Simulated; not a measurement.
# MgCdS2: a closer look at a trial structure

The task, for MgCdS2: get the carriers' masses and see how the gap depends on the functional.

Program: an electronic-structure code. Level of theory: DFT PBE, scalar-relativistic, plane waves, PAW, unless a step names another level. These are calculated values, not measurements.

### 1 Starting point

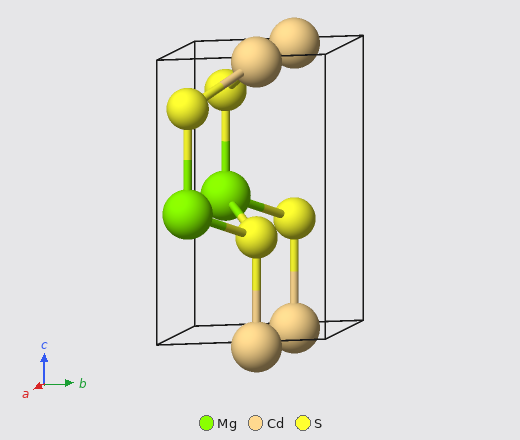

The starting structure, seen slightly off an axis (magnesium green, cadmium orange, sulfur yellow). 2×1×1 cells are drawn. Atoms on the faces are drawn again on the opposite ones.

Structure file:

```
CELL_PARAMETERS angstrom
4.12294 0.00000 0.00000
-2.06147 3.57057 0.00000
0.00000 0.00000 6.67338
ATOMIC_POSITIONS crystal
Mg 0.66667 0.33333 0.49563
Cd 0.33333 0.66667 0.00193
S 0.33333 0.66667 0.38634
S 0.66667 0.33333 0.86610
```

It is the end of an earlier relaxation with the same method, from a generated guess; it needn't be the stable form of this composition. At a tolerance of 0.02 Å it has space group P3m1 (No. 156); it has 24.56 Å³/atom, an uncorrected energy of -1.04 eV/atom over the elements and, on its mesh, gap 1.92 eV.

### 2 Band edges anywhere in the zone

input.yaml reads:

```yaml
crystal:
  lattice:
    - [4.1229410305, 0.0, 0.0]
    - [-2.0614705153, 3.5705716707, 0.0]
    - [0.0, 0.0, 6.6733839564]
  atoms:
    - { symbol: Mg, position: [0.6666666667, 0.3333333333, 0.4956322117] }
    - { symbol: Cd, position: [0.3333333333, 0.6666666667, 0.0019255824] }
    - { symbol: S, position: [0.3333333333, 0.6666666667, 0.3863374412] }
    - { symbol: S, position: [0.6666666667, 0.3333333333, 0.8661047646] }
basis:
  ecutwfc: 420
kpoints:
  mp_grid: { grid: [12, 12, 4] }
  band_path: { path: [VBM, CBM], npoints: 2 }
hamiltonian:
  xc: pbe
scf:
  occupations: { method: gaussian, width: 0.02 }
output:
  forces: false
  stress: false
  eigenvalues: true
checkpoint:
  read: start.run
  write: ck
  compress: false
  write_wavefunctions: false
  write_every: 100000
```

Launch:

```console
$ dft run input.yaml --threads 1 --pin off --max-ram 2560MiB --backend cpu --events-out ev --progress --plain --runs-dir out
```

The program printed, shortened:

```text
Warning: checkpoint.read: basis.xc_grid differs: saved 2, current 1 (points along each axis for each point of the dense box; where the key is left out runs that use forces, runs that use the stress, dielectric runs by a finite field, finite-displacement phonons, runs of [...]
Warning: RAYON_NUM_THREADS=1 ignored (pool sized by the plan → 1); use --threads N
[...]
Pseudopotentials: kind: paw
Pseudopotential: Mg, paw, valence charge 10, recommended cutoff 420 eV (normal), Mg.paw
Pseudopotential: Cd, paw, valence charge 20, recommended cutoff 420 eV (normal), Cd.paw
Pseudopotential: S, paw, valence charge 6, recommended cutoff 420 eV (normal), S.paw
Functional definition: PBE
[...]
Crystal: 4 atoms, lattice volume = 98.241 Å³
Basis set: ecut = 420 eV, 1907 PW (Γ)
Bands: 26, of which v1, the nominal top of the filled ones, is band 21 counted from 1 (20 counted from 0)
Symmetry: 6 space group operations
Space group: P3m1 (ITA 156), of the structure as read, at distance tolerance 4.6e-5 Å
k-points: 69 of 576 (time reversal used)
[...]
SCF iter   1: F=—  HF=-11986.545510 eV  |F-HF|=—  |Δ(HF+E_count)|=         —  Δρ=4.84e-6  dr2=1.61e-8  ethr=1.30e-7  ⟨swp⟩=3.0  Hψ=12793  notcnv=0
[...]
SCF iter   2: F=-11986.545510 eV  HF=-11986.545510 eV  |F-HF|=1.02e-8  |Δ(HF+E_count)|=   4.60e-8  Δρ=2.79e-6  dr2=6.39e-9  ethr=3.83e-11  ⟨swp⟩=4.9  Hψ=6304  notcnv=0
[...]
NSCF: frozen V_eff on 34 k-points
NSCF: frozen V_eff on 34 k-points
NSCF: frozen V_eff on 29 k-points
NSCF: frozen V_eff on 4 k-points
NSCF: frozen V_eff on 4 k-points
NSCF: frozen V_eff on 4 k-points
NSCF: frozen V_eff on 4 k-points
NSCF: frozen V_eff on 4 k-points
NSCF: frozen V_eff on 3 k-points
SCF converged after 2 iterations
Free energy (F): -11986.545510 eV
[...]
E sigma→0 (E₀):  -11986.545510 eV
Fermi energy:    5.872483 eV
[...]
--- Band table (eV; the first three rows and the last of 69) ---
  k-point 0: bands = ["-96.1124", "-69.6002", "-57.1861", "-57.1861", "-57.1816", "-36.3598", "-36.3524", "-36.3524", "-6.9572", "-6.4060", "-2.4154", "-2.4154", "-2.0832", "-2.0489", "-2.0489", "1.1067", "3.9579", "3.9579", "4.7150", "4.9126", "4.9126", "6.8323", "8.6594", "11.7592", [...]
[...]
```

Wall time 5.7 s (1 thread of AMD EPYC 9R45 (Zen 5), shared host); peak memory 0.46 GiB.

start.run is the saved state of the run that this one goes on from.

### 3 Levels beside the edges

input.yaml: that of step 2 with these lines changed.

```diff
@@ -14,3 +14,2 @@
   mp_grid: { grid: [12, 12, 4] }
-  band_path: { path: [VBM, CBM], npoints: 2 }
 hamiltonian:
@@ -23,2 +22,35 @@
   eigenvalues: true
+  eigenstates:
+    kpoints:
+      - [0.0, 0.0, 0.0]
+      - [0.013123729, -0.006561864, 0.0]
+      - [-0.013123729, 0.006561864, 0.0]
+      - [0.0, 0.011365483, 0.0]
+      - [0.0, -0.011365483, 0.0]
+      - [0.0, 0.0, 0.021242041]
+      - [0.0, 0.0, -0.021242041]
+      - [0.009279878, 0.003396671, 0.0]
+      - [-0.009279878, -0.003396671, 0.0]
+      - [0.009279878, -0.004639939, 0.015020391]
+      - [-0.009279878, 0.004639939, -0.015020391]
+      - [0.0, 0.00803661, 0.015020391]
+      - [0.0, -0.00803661, -0.015020391]
+      - [0.007576988, 0.00277337, 0.012264098]
+      - [-0.007576988, -0.00277337, -0.012264098]
+      - [0.0, 0.0, 0.0]
+      - [0.013123729, -0.006561864, 0.0]
+      - [-0.013123729, 0.006561864, 0.0]
+      - [0.0, 0.011365483, 0.0]
+      - [0.0, -0.011365483, 0.0]
+      - [0.0, 0.0, 0.021242041]
+      - [0.0, 0.0, -0.021242041]
+      - [0.009279878, 0.003396671, 0.0]
+      - [-0.009279878, -0.003396671, 0.0]
+      - [0.009279878, -0.004639939, 0.015020391]
+      - [-0.009279878, 0.004639939, -0.015020391]
+      - [0.0, 0.00803661, 0.015020391]
+      - [0.0, -0.00803661, -0.015020391]
+      - [0.007576988, 0.00277337, 0.012264098]
+      - [-0.007576988, -0.00277337, -0.012264098]
+    e_range: [-3.419679, 3.419679]
 checkpoint:
```

Launch:

```console
$ dft run input.yaml --threads 1 --pin off --max-ram 2560MiB --backend cpu --events-out ev --progress --plain --runs-dir out
```

The program printed:

```text
[... 33 lines left out ...]
SCF 1 converged in 2 iterations: F = -11986.545510 eV  dr2 = 6.39e-9
NSCF: frozen V_eff on 30 k-points
SCF converged after 2 iterations
Free energy (F): -11986.545510 eV
Harris-Foulkes:  -11986.545510 eV  (|F-HF|=1.02e-8)
Internal energy: -11986.545510 eV  (E = F + TS)
E sigma→0 (E₀):  -11986.545510 eV
Fermi energy:    5.872483 eV
--- Per-component energies (eV) ---
  E_band       = -902.524412
  E_kinetic    = 794.609024
  E_local      = -6223.268483  (includes V_loc(G=0)·N_el)
  E_nonlocal   = 185.723616
  E_hartree    = 2676.748884
  E_xc         = -400.357427
  E_vxc        = -434.359097  (∫ρ·V_xc dr)
  E_paw        = -5576.772636  (= ΣΔE_a)
  E_vpaw       = -578.727365  (= ΣTr[D̂ρ^β])
  E_aug_tail   = 0.000014  (compensation charges beyond the density's cutoff)
  E_ewald      = -3443.228502
  E_smearing   = -0.000000  (= −TS)
  E_closure    = 0.000000  (closes the sum)
  Σ components = -11986.545510   (vs F -11986.545510, Δ=0.00e0)
--- Band table (eV; the first three rows and the last of 69) ---
  k-point 0: bands = ["-96.1124", "-69.6002", "-57.1861", "-57.1861", "-57.1816", "-36.3598", "-36.3524", "-36.3524", "-6.9572", "-6.4060", "-2.4154", "-2.4154", "-2.0832", "-2.0489", "-2.0489", "1.1067", "3.9579", "3.9579", "4.7150", "4.9126", "4.9126", "6.8323", "8.6594", "11.7592", "11.7592", "12.0094"]
  k-point 1: bands = ["-96.1124", "-69.6002", "-57.1861", "-57.1861", "-57.1817", "-36.3598", "-36.3524", "-36.3524", "-6.8902", "-6.4791", "-2.4155", "-2.4155", "-2.1678", "-2.0496", "-2.0496", "1.5078", "3.9683", "4.0009", "4.0009", "4.8634", "4.8634", "7.5362", "8.7874", "11.5524", "11.7552", "11.7552"]
  k-point 2: bands = ["-96.1124", "-69.6002", "-57.1861", "-57.1861", "-57.1817", "-36.3599", "-36.3524", "-36.3524", "-6.7796", "-6.5958", "-2.4157", "-2.4157", "-2.2435", "-2.0503", "-2.0503", "2.1638", "3.1096", "4.0494", "4.0494", "4.8086", "4.8086", "8.1493", "8.9579", "11.0995", "11.8213", "11.8213"]
  k-point 68: bands = ["-96.1123", "-69.6002", "-57.1864", "-57.1864", "-57.1816", "-36.3597", "-36.3535", "-36.3531", "-6.4417", "-6.1897", "-2.2915", "-2.1136", "-2.1121", "-2.0656", "-1.6355", "1.1506", "1.8832", "2.5764", "2.8422", "3.8769", "4.0938", "9.2580", "10.2031", "10.6747", "11.3011", "11.8891"]
```

Run time: 4.2 s. Hardware: 1 thread of AMD EPYC 9R45 (Zen 5), shared host; peak memory 0.46 GiB.

The search puts the valence top at k = (0.000, 0.000, 0.000) and the conduction bottom at (0.000, 0.000, 0.000), 1.92 eV apart.

Effective masses from the curvature, by central differences over 0.02 1/Å, in electron masses along Cartesian directions (n/a: flat, of the wrong sign, or not an extremum):

```csv
carrier,band,x,y,z,[110],[101],[011],[111]
hole,21,1.58,1.59,3.65,1.58,2.21,2.37,1.88
hole,20,0.21,0.21,3.65,0.21,0.40,0.39,0.31
electron,22,0.19,0.19,0.20,0.19,0.20,0.20,0.20
```

Spin-orbit coupling is left out. With atoms this heavy it splits and remixes the bands at the edges, so these masses, of holes above all, would change.

(Part 1 of 2 ends here.)
